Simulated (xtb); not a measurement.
**CH9AsSSi2 (SMILES C[SiH]([AsH2])S[SiH3]): GFN2-xTB**

What is the energy change on altering one bond length of CH9AsSSi2 at GFN2-xTB? 

Program for the calculation: xtb 6.7.1.

18 further runs of the same task are left out: 18 set aside as unsound or not needed.

## Step 1: Starting point

The species is CH9AsSSi2 (14 atoms), meant as a singlet with charge 0. As SMILES, `C[SiH]([AsH2])S[SiH3]`. Geometry: a GFN2-xTB relaxation, a rough one for these elements and not checked as a minimum. This is one conformer, not always the lowest.

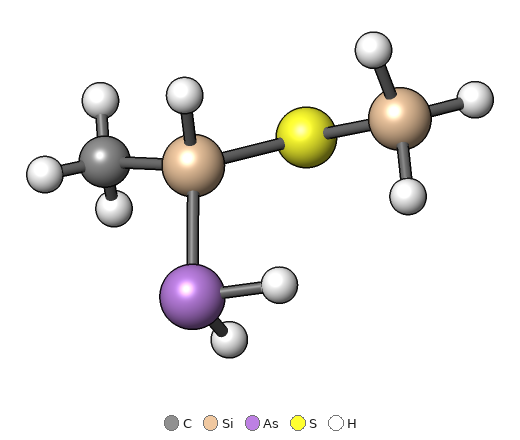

The structure, seen from a chosen angle (carbon grey, silicon light orange, arsenic purple, sulfur yellow, hydrogen white).

## Step 2: Energy and forces at GFN2-xTB

Input file start.xyz:

```xyz
14

C     -2.23050     0.98842     0.58591
Si    -0.38895     0.66200     0.25767
As     0.70731     0.26751     2.29356
S     -0.36962    -1.00159    -1.15110
Si     1.66046    -1.09424    -1.78486
H     -2.76912     1.23042    -0.32416
H     -2.70469     0.11499     1.02622
H     -2.34325     1.81773     1.27939
H      0.19780     1.79703    -0.47573
H      1.91704    -0.31141     1.62248
H      0.12484    -1.10916     2.40308
H      2.02405     0.18286    -2.38922
H      2.50143    -1.34785    -0.61592
H      1.67320    -2.19671    -2.72733
```

On the command line:

```sh
$ xtb start.xyz --grad --json -c 0 -u 0 --gfn 2 --parallel 1 > xtb.out
```

Standard output:

```text
* xtb version 6.7.1
[...]
          :  # basis functions                  53          :
[...]
          :  # electrons                        32          :
[...]
          :  Hamiltonian                  GFN2-xTB          :
[...]
          :  net charge                          0          :
          :  unpaired electrons                  0          :
[...]
   *** convergence criteria satisfied after 16 iterations ***
[...]
         ::                     SUMMARY                     ::
         :::::::::::::::::::::::::::::::::::::::::::::::::::::
         :: total energy             -15.850484270919 Eh    ::
         :: gradient norm              0.000592980869 Eh/a0 ::
         :: HOMO-LUMO gap              4.241682698940 eV    ::
         ::.................................................::
         :: SCC energy               -15.983252099990 Eh    ::
         :: -> isotropic ES            0.035741071360 Eh    ::
         :: -> anisotropic ES          0.001053647861 Eh    ::
         :: -> anisotropic XC          0.004439169649 Eh    ::
         :: -> dispersion             -0.012756892387 Eh    ::
         :: repulsion energy           0.132767829072 Eh    ::
         :: add. restraining           0.000000000000 Eh    ::
         :: total charge              -0.000000000000 e     ::
         :::::::::::::::::::::::::::::::::::::::::::::::::::::
[...]
        16        2.0000           -0.3643092              -9.9134 (HOMO)
        17                         -0.2084302              -5.6717 (LUMO)
[...]
     #   Z          covCN         q      C6AA      α(0)
     1   6          3.650    -0.199    24.806     7.154
     2  14          3.594     0.486    98.526    19.070
     3  33          2.867     0.021   213.667    26.790
     4  16          1.748    -0.479   162.488    21.456
     5  14          3.646     0.482    97.990    18.981
     6   1          0.925     0.044     2.392     2.419
     7   1          0.925     0.047     2.359     2.402
     8   1          0.925     0.026     2.641     2.541
     9   1          0.916    -0.087     5.142     3.547
    10   1          0.972    -0.039     3.812     3.051
    11   1          0.972    -0.022     3.453     2.904
    12   1          0.919    -0.097     5.470     3.658
    13   1          0.919    -0.101     5.601     3.701
    14   1          0.922    -0.083     5.004     3.498
[...]
     #   Z sym  total        # sym  WBO       # sym  WBO       # sym  WBO
 ---------------------------------------------------------------------------
     1   6      3.983 --     8      0.989     6      0.986     7      0.979
                             2      0.899
     2  14      3.629 --     3      0.923     1      0.899     4      0.862
                             9      0.849
     3  33      3.078 --    10      0.975    11      0.972     2      0.923
     4  16      2.097 --     5      1.015     2      0.862
     5  14      3.737 --     4      1.015    14      0.896    12      0.890
                            13      0.880
     6   1      0.998 --     1      0.986
     7   1      0.998 --     1      0.979
     8   1      0.999 --     1      0.989
     9   1      0.992 --     2      0.849
    10   1      0.998 --     3      0.975
[...]
molecular dipole:
                 x           y           z       tot (Debye)
 q only:        0.483       0.697       0.495
   full:        0.566       0.553       0.078       2.021
molecular quadrupole (traceless):
[...]
          | TOTAL ENERGY              -15.850484270919 Eh   |
          | GRADIENT NORM               0.000592980869 Eh/α |
          | HOMO-LUMO GAP               4.241682698940 eV   |
           -------------------------------------------------
[...]
```

Standard error:

```text
normal termination of xtb
```

Run time: 0.053 s. Hardware: 1 thread of Arm Neoverse N1, shared host.

## Step 3: The distorted shape, same level

Input file struc.xyz:

```xyz
14

C     -2.52389     0.42088     0.95263
Si    -0.68234     0.09446     0.62439
As     0.41392    -0.30003     2.66028
S     -0.66301    -1.56913    -0.78438
Si     1.36707    -1.66178    -1.41814
H     -3.06251     0.66288     0.04256
H     -2.99808    -0.45255     1.39294
H     -2.63664     1.25019     1.64611
H      0.19780     1.79703    -0.47573
H      1.62365    -0.87895     1.98920
H     -0.16855    -1.67670     2.76980
H      1.73066    -0.38468    -2.02250
H      2.20804    -1.91539    -0.24920
H      1.37981    -2.76425    -2.36061
```

On the command line:

```sh
$ xtb --gfn 2 --grad -- struc.xyz > run.log
```

Standard output:

```text
* xtb version 6.7.1
[...]
          :  # basis functions                  53          :
[...]
          :  # electrons                        32          :
[...]
          :  Hamiltonian                  GFN2-xTB          :
[...]
          :  net charge                          0          :
          :  unpaired electrons                  0          :
[...]
   *** convergence criteria satisfied after 17 iterations ***
[...]
         ::                     SUMMARY                     ::
         :::::::::::::::::::::::::::::::::::::::::::::::::::::
         :: total energy             -15.802125742004 Eh    ::
         :: gradient norm              0.059132780710 Eh/a0 ::
         :: HOMO-LUMO gap              3.046263791304 eV    ::
         ::.................................................::
         :: SCC energy               -15.926387041847 Eh    ::
         :: -> isotropic ES            0.037601410605 Eh    ::
         :: -> anisotropic ES          0.001705873436 Eh    ::
         :: -> anisotropic XC          0.004050206075 Eh    ::
         :: -> dispersion             -0.015117276473 Eh    ::
         :: repulsion energy           0.124261299843 Eh    ::
         :: add. restraining           0.000000000000 Eh    ::
         :: total charge               0.000000000000 e     ::
         :::::::::::::::::::::::::::::::::::::::::::::::::::::
[...]
        16        2.0000           -0.3697845             -10.0623 (HOMO)
        17                         -0.2578363              -7.0161 (LUMO)
[...]
     #   Z          covCN         q      C6AA      α(0)
     1   6          3.650    -0.195    24.702     7.139
     2  14          2.688     0.524   173.947    28.965
     3  33          2.867     0.029   213.435    26.775
     4  16          1.748    -0.449   161.057    21.361
     5  14          3.646     0.485    97.916    18.974
     6   1          0.925     0.053     2.283     2.363
     7   1          0.925     0.056     2.252     2.347
     8   1          0.925     0.033     2.539     2.492
     9   1          0.010    -0.213    29.550     9.939
    10   1          0.972    -0.037     3.787     3.041
    11   1          0.972    -0.022     3.461     2.907
    12   1          0.919    -0.085     5.064     3.520
    13   1          0.919    -0.100     5.578     3.694
    14   1          0.922    -0.078     4.857     3.447
[...]
     #   Z sym  total        # sym  WBO       # sym  WBO       # sym  WBO
 ---------------------------------------------------------------------------
     1   6      3.986 --     8      0.987     6      0.984     7      0.971
                             2      0.887
     2  14      3.517 --     3      0.910     4      0.887     1      0.887
                             9      0.724
     3  33      3.148 --    10      0.976    11      0.970     2      0.910
                             9      0.119
     4  16      2.144 --     5      0.988     2      0.887
     5  14      3.719 --     4      0.988    14      0.896    12      0.892
                            13      0.879
     6   1      0.997 --     1      0.984
     7   1      0.997 --     1      0.971
     8   1      0.998 --     1      0.987
     9   1      0.955 --     2      0.724     3      0.119
[...]
molecular dipole:
                 x           y           z       tot (Debye)
 q only:        0.217       0.069       0.690
   full:        0.320      -0.200       0.479       1.549
molecular quadrupole (traceless):
[...]
          | TOTAL ENERGY              -15.802125742004 Eh   |
          | GRADIENT NORM               0.059132780710 Eh/α |
          | HOMO-LUMO GAP               3.046263791304 eV   |
           -------------------------------------------------
[...]
```

Standard error:

```text
normal termination of xtb
```

Wall time 0.051 s (1 thread of Arm Neoverse N1, shared host).

## Step 4: What came out

At GFN2-xTB:

| quantity | value |
| --- | --- |
| first shape: total energy | -15.85048 Eh |
| first shape: dipole moment | 2.02 D |
| first shape: HOMO energy | -9.91 eV |
| first shape: LUMO energy | -5.67 eV |
| first shape: HOMO–LUMO gap | 4.24 eV |
| first shape: dispersion energy | -33.49 kJ/mol |
| first shape: largest force on an atom | 0.016 eV/Å |
| first shape: mean polarisability (D4 model) | 121.2 bohr³ |
| distorted shape: total energy | -15.80213 Eh |
| distorted shape: dipole moment | 1.55 D |
| distorted shape: HOMO energy | -10.06 eV |
| distorted shape: LUMO energy | -7.02 eV |
| distorted shape: HOMO–LUMO gap | 3.05 eV |
| distorted shape: dispersion energy | -39.69 kJ/mol |
| distorted shape: largest force on an atom | 2.321 eV/Å |
| distorted shape: mean polarisability (D4 model) | 137.0 bohr³ |
| energy change with the Si2–H9 bond stretched from 1.473 to 2.210 Å | 1.316 eV |

In words: With the Si2–H9 bond stretched from 1.473 to 2.210 Å the energy rises by 1.32 eV (30 kcal/mol). Mulliken charges (first shape) run from -0.48 on S4 to +0.49 on Si2. Mulliken charges (distorted shape) run from -0.45 on S4 to +0.52 on Si2.
